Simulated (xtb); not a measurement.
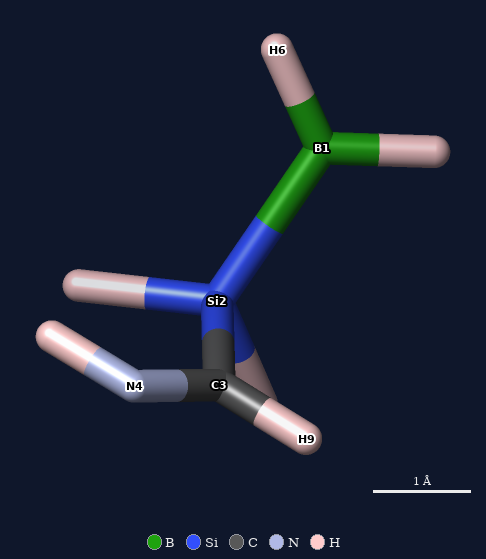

Figure 1. The structure as given in the input (stick view, seen at a tilt; atoms are numbered from 1 in the order of the input). Bond lengths as drawn: B–H 1.17 Å, B–Si 1.94 Å, C–H 1.09 Å, C–N 1.25 Å, C–Si 1.93 Å, H–N 1.02 Å and H–Si 1.47 to 1.48 Å.

# Run report: CH$_{6}$BNSi, geometry relaxation (part 1 of 2)

CH$_{6}$BNSi, SMILES B[SiH2]C=N, computed with GFN2-xTB, ALPB solvent hexadecane (xtb 6.7.1).

The input holds or restrains some coordinates. The starting geometry was optimised with GFN2-xTB.

The input (geo.gen)
```
10 C
 B Si C N H
   1  1     -1.19340000      1.19244000     -0.72908000
   2  2     -0.48906000     -0.58612000     -0.39198000
   3  3      1.27294000     -0.29273000      0.32965000
   4  4      1.65205000     -0.35457000      1.52389000
   5  5     -0.95280000      1.76489000     -1.72125000
   6  5     -1.81481000      1.77159000      0.07678000
   7  5     -0.22985000     -1.48540000     -1.52896000
   8  5     -1.14948000     -1.42985000      0.62265000
   9  5      2.05710000     -0.02918000     -0.37931000
  10  5      0.93040000     -0.60237000      2.20061000
```

File xtb.inp
```
$opt
   engine=inertial
$constrain
   force constant=0.05
   angle: 4, 3, 9, 121.4
$end
```

Command:
```bash
xtb geo.gen --alpb hexadecane --input xtb.inp -u 0 -o sloppy --molden > geo.out 2> xtb.err
```

The program's output
```
* xtb version 6.7.1
   ID    Z sym.   atoms
    1    5 B      1
    2   14 Si     2
    3    6 C      3
    4    7 N      4
    5    1 H      5-10
constraining angle 4 3 9 to  121.4000000°, actual value:  114.4491992°

           -------------------------------------------------
          |                Calculation Setup                |
           -------------------------------------------------

          program call               : xtb geo.gen --alpb hexadecane --input xtb.inp -u 0 -o sloppy --molden
          coordinate file            : geo.gen
          omp threads                :                     1

           -------------------------------------------------
          |                 G F N 2 - x T B                 |
           -------------------------------------------------

      * Hamiltonian:
        H0-scaling (s, p, d)           1.850000    2.230000    2.230000
        zeta-weighting                 0.500000
      * Dispersion:
        s8                             2.700000
        a1                             0.520000
        a2                             5.000000
        s9                             5.000000
      * Repulsion:
        kExp                           1.500000    1.000000
        rExp                           1.000000
      * Coulomb:
        alpha                          2.000000
        third order                    shell-resolved
        anisotropic                    true
        a3                             3.000000
        a5                             4.000000
        cn-shift                       1.200000
        cn-exp                         4.000000
        max-rad                        5.000000

      * Solvation model:               ALPB
        Solvent                        hexadecane
        Parameter file                 internal GFN2-xTB/ALPB
        Dielectric constant                1.8800E+00
        Reference state                gsolv [1 M gas/solution]
        Free energy shift                  4.3969E-03 Eh       2.7591E+00 kcal/mol
        Temperature                        2.9815E+02 K
        Density                            6.6000E-01 kg/L
        Solvent mass                       8.6180E+01 g/mol
        Interaction kernel             P16
        Born radius scaling (c1)           1.2593E+00
        Born radii integrator          GBOBC
        Born offset                        0.0000E+00 a0       0.0000E+00 AA
        H-bond correction              false
        Ion screening                  false
        Surface tension                    1.0000E-05 Eh       1.5569E+01 dyn/cm
        Grid points                               230 per atom

          ...................................................
          :                      SETUP                      :
          :.................................................:
          :  # basis functions                  28          :
          :  # atomic orbitals                  27          :
          :  # shells                           15          :
          :  # electrons                        22          :
          :  max. iterations                   250          :
          :  Hamiltonian                  GFN2-xTB          :
          :  restarted?                      false          :
          :  GBSA solvation                   true          :
          :  PC potential                    false          :
          :  electronic temp.          300.0000000     K    :
          :  accuracy                    1.0000000          :
          :  -> integral cutoff          0.2500000E+02      :
          :  -> integral neglect         0.1000000E-07      :
          :  -> SCF convergence          0.1000000E-05 Eh   :
          :  -> wf. convergence          0.1000000E-03 e    :
          :  Broyden damping             0.4000000          :
          :  net charge                          0          :
          :  unpaired electrons                  0          :
          ...................................................

 iter      E             dE          RMSdq      gap      omega  full diag
   1    -10.9992490 -0.109992E+02  0.955E+00    2.61       0.0  T
   2    -11.0170056 -0.177566E-01  0.621E+00    0.81       1.0  T
   3    -11.0114180  0.558760E-02  0.527E+00    1.81       1.0  T
   4    -11.1347787 -0.123361E+00  0.248E+00    2.31       1.0  T
   5    -11.1443481 -0.956940E-02  0.152E+00    2.18       1.0  T
   6    -11.1475442 -0.319603E-02  0.739E-01    1.74       1.0  T
   7    -11.1482678 -0.723681E-03  0.381E-01    1.70       1.0  T
   8    -11.1483114 -0.435347E-04  0.188E-01    1.66       1.0  T
   9    -11.1483416 -0.302002E-04  0.497E-02    1.68       1.0  T
  10    -11.1483440 -0.237546E-05  0.383E-02    1.68       1.0  T
  11    -11.1483457 -0.174088E-05  0.143E-02    1.70       2.2  T
  12    -11.1483468 -0.109062E-05  0.251E-03    1.69      12.6  T
  13    -11.1483468 -0.178816E-07  0.150E-03    1.69      21.1  T
  14    -11.1483468 -0.486846E-08  0.358E-04    1.69      88.3  T
  15    -11.1483468 -0.321171E-09  0.137E-04    1.69     230.9  T

   *** convergence criteria satisfied after 15 iterations ***

         #    Occupation            Energy/Eh            Energy/eV
      -------------------------------------------------------------
         1        2.0000           -0.7206644             -19.6103
       ...           ...                  ...                  ...
         5        2.0000           -0.4781632             -13.0115
         6        2.0000           -0.4665326             -12.6950
         7        2.0000           -0.4631859             -12.6039
         8        2.0000           -0.4484431             -12.2028
         9        2.0000           -0.4217880             -11.4774
        10        2.0000           -0.3945072             -10.7351
        11        2.0000           -0.3542776              -9.6404 (HOMO)
        12                         -0.2920942              -7.9483 (LUMO)
        13                         -0.2471729              -6.7259
        14                         -0.1708076              -4.6479
        15                         -0.1661670              -4.5216
        16                         -0.1352072              -3.6792
       ...                                ...                  ...
        27                          0.7221854              19.6517
      -------------------------------------------------------------
                  HL-Gap            0.0621834 Eh            1.6921 eV
             Fermi-level           -0.3230481 Eh           -8.7906 eV

 SCC (total)                   0 d,  0 h,  0 min,  0.008 sec
 SCC setup                      ...        0 min,  0.000 sec (  3.116%)
 Dispersion                     ...        0 min,  0.000 sec (  0.544%)
 classical contributions        ...        0 min,  0.000 sec (  0.163%)
 integral evaluation            ...        0 min,  0.001 sec ( 11.257%)
 iterations                     ...        0 min,  0.004 sec ( 56.198%)
 molecular gradient             ...        0 min,  0.002 sec ( 27.237%)
 printout                       ...        0 min,  0.000 sec (  1.309%)

         :::::::::::::::::::::::::::::::::::::::::::::::::::::
         ::                     SUMMARY                     ::
         :::::::::::::::::::::::::::::::::::::::::::::::::::::
         :: total energy             -11.006502949050 Eh    ::
         :: total w/o Gsasa/hb       -11.001858406725 Eh    ::
         :: gradient norm              0.011171121176 Eh/a0 ::
         :: HOMO-LUMO gap              1.692097117944 eV    ::
         ::.................................................::
         :: SCC energy               -11.148340293805 Eh    ::
         :: -> isotropic ES            0.034633704734 Eh    ::
         :: -> anisotropic ES          0.003078590327 Eh    ::
         :: -> anisotropic XC          0.009801767504 Eh    ::
         :: -> dispersion             -0.005224970074 Eh    ::
         :: -> Gsolv                  -0.005937863401 Eh    ::
         ::    -> Gelec               -0.001293321076 Eh    ::
         ::    -> Gsasa               -0.009041469404 Eh    ::
         ::    -> Ghb                  0.000000000000 Eh    ::
         ::    -> Gshift               0.004396927079 Eh    ::
         :: repulsion energy           0.141101486064 Eh    ::
         :: add. restraining           0.000735858691 Eh    ::
         :: total charge              -0.000000000000 e     ::
         :::::::::::::::::::::::::::::::::::::::::::::::::::::

      -----------------------------------------------------------
     |              Fast Inertial Relaxation Engine              |
      -----------------------------------------------------------

          ...................................................
          :                      SETUP                      :
          :.................................................:
          :   energy convergence        0.1000000E-03 Eh    :
          :   grad. convergence         0.6000000E-02 Eh/a0 :
          :   optimization log               true           :
          :   writing optlog all                1     steps :
          :   Hessian reset                    20     steps :
          :   time step scaling                 5     steps :
          :   maximium step len.        1.0000000     a0    :
          :   initial time step         0.2500000     fs    :
          :   maximum time step         1.2500000     fs    :
          :   power reset thr           0.0000000     au    :
          :   alpha parameter           0.1000000           :
          :   BFGS update                   false           :
          :   preconditioning               false           :
          ...................................................

........................................................................
.............................. CYCLE    1 ..............................
........................................................................

 iter      E             dE          RMSdq      gap      omega  full diag
   1    -11.1484187 -0.111484E+02  0.437E-03    1.69       0.0  T
   2    -11.1484187 -0.131364E-07  0.267E-03    1.69      11.9  T
   3    -11.1484187  0.999302E-09  0.146E-03    1.69      21.6  T
   4    -11.1484188 -0.732780E-08  0.323E-04    1.69      97.9  T
   5    -11.1484188 -0.434889E-09  0.140E-04    1.69     226.6  T
     SCC iter.                  ...        0 min,  0.002 sec
     gradient                   ...        0 min,  0.002 sec
 * total energy  :   -11.0065172 Eh     change    :  -0.1423794E-04 Eh
   gradient norm :     0.0105857 Eh/a0  converged?    E=T G=F D=F
   time step     :     0.2500000 fs     power     :   0.7351561E-09
   step length   :     0.0013092 a0     speed     :   0.1266752E-03

........................................................................
.............................. CYCLE    2 ..............................
........................................................................

 iter      E             dE          RMSdq      gap      omega  full diag
   1    -11.1485195 -0.111485E+02  0.641E-03    1.69       0.0  T
   2    -11.1485195 -0.278250E-07  0.391E-03    1.69       8.1  T
   3    -11.1485195  0.255147E-08  0.213E-03    1.69      14.9  T
   4    -11.1485195 -0.157950E-07  0.476E-04    1.69      66.5  T
   5    -11.1485195 -0.931076E-09  0.206E-04    1.69     153.8  T
     SCC iter.                  ...        0 min,  0.002 sec
     gradient                   ...        0 min,  0.002 sec
 * total energy  :   -11.0065368 Eh     change    :  -0.1959285E-04 Eh
   gradient norm :     0.0097587 Eh/a0  converged?    E=T G=F D=F
   time step     :     0.2500000 fs     power     :   0.9961108E-09
   step length   :     0.0019293 a0     speed     :   0.1866659E-03

........................................................................
.............................. CYCLE    3 ..............................
........................................................................

 iter      E             dE          RMSdq      gap      omega  full diag
   1    -11.1486385 -0.111486E+02  0.823E-03    1.69       0.0  T
   2    -11.1486385 -0.444403E-07  0.500E-03    1.69       6.3  T
   3    -11.1486385  0.543953E-08  0.273E-03    1.69      11.6  T
   4    -11.1486386 -0.266149E-07  0.604E-04    1.69      52.4  T
   5    -11.1486386 -0.147008E-08  0.269E-04    1.69     117.6  T
     SCC iter.                  ...        0 min,  0.001 sec
     gradient                   ...        0 min,  0.002 sec
 * total energy  :   -11.0065598 Eh     change    :  -0.2301403E-04 Eh
   gradient norm :     0.0087611 Eh/a0  converged?    E=T G=F D=F
   time step     :     0.2500000 fs     power     :   0.1150362E-08
   step length   :     0.0024994 a0     speed     :   0.2418313E-03

........................................................................
.............................. CYCLE    4 ..............................
........................................................................

 iter      E             dE          RMSdq      gap      omega  full diag
   1    -11.1487617 -0.111488E+02  0.976E-03    1.69       0.0  T
   2    -11.1487617 -0.595044E-07  0.590E-03    1.69       5.4  T
   3    -11.1487617  0.102508E-07  0.323E-03    1.69       9.8  T
   4    -11.1487618 -0.386309E-07  0.703E-04    1.69      45.0  T
   5    -11.1487618 -0.192973E-08  0.328E-04    1.69      96.3  T
     SCC iter.                  ...        0 min,  0.001 sec
     gradient                   ...        0 min,  0.002 sec
 * total energy  :   -11.0065841 Eh     change    :  -0.2435037E-04 Eh
   gradient norm :     0.0076937 Eh/a0  converged?    E=T G=F D=F
   time step     :     0.2500000 fs     power     :   0.1194550E-08
   step length   :     0.0030070 a0     speed     :   0.2909386E-03

........................................................................
.............................. CYCLE    5 ..............................
........................................................................

 iter      E             dE          RMSdq      gap      omega  full diag
   1    -11.1488716 -0.111489E+02  0.109E-02    1.68       0.0  T
   2    -11.1488716 -0.692896E-07  0.657E-03    1.69       4.8  T
   3    -11.1488716  0.174215E-07  0.361E-03    1.68       8.8  T
   4    -11.1488717 -0.503731E-07  0.769E-04    1.69      41.1  T
   5    -11.1488717 -0.218341E-08  0.385E-04    1.69      82.2  T
     SCC iter.                  ...        0 min,  0.001 sec
     gradient                   ...        0 min,  0.002 sec
 * total energy  :   -11.0066079 Eh     change    :  -0.2379325E-04 Eh
   gradient norm :     0.0066859 Eh/a0  converged?    E=T G=F D=F
   time step     :     0.2500000 fs     power     :   0.1143721E-08
   step length   :     0.0034418 a0     speed     :   0.3330090E-03

........................................................................
.............................. CYCLE    6 ..............................
........................................................................

 iter      E             dE          RMSdq      gap      omega  full diag
   1    -11.1489540 -0.111490E+02  0.130E-02    1.68       0.0  T
   2    -11.1489541 -0.863072E-07  0.772E-03    1.68       4.1  T
   3    -11.1489541  0.331764E-07  0.425E-03    1.68       7.4  T
   4    -11.1489542 -0.737883E-07  0.883E-04    1.68      35.8  T
   5    -11.1489542 -0.260687E-08  0.487E-04    1.68      64.9  T
     SCC iter.                  ...        0 min,  0.002 sec
     gradient                   ...        0 min,  0.003 sec
 * total energy  :   -11.0066319 Eh     change    :  -0.2401104E-04 Eh
   gradient norm :     0.0058093 Eh/a0  converged?    E=T G=T D=F
   time step     :     0.2750000 fs     power     :   0.1012761E-08
   step length   :     0.0042164 a0     speed     :   0.3708729E-03

   *** GEOMETRY OPTIMIZATION CONVERGED AFTER 6 CYCLES ***
```

The xtb run behind this (10 atoms in its input) needed 0.09 s of wall time on one thread of Intel Xeon Platinum 8259CL (Skylake/Cascade Lake). The host was shared, so the time is rough.
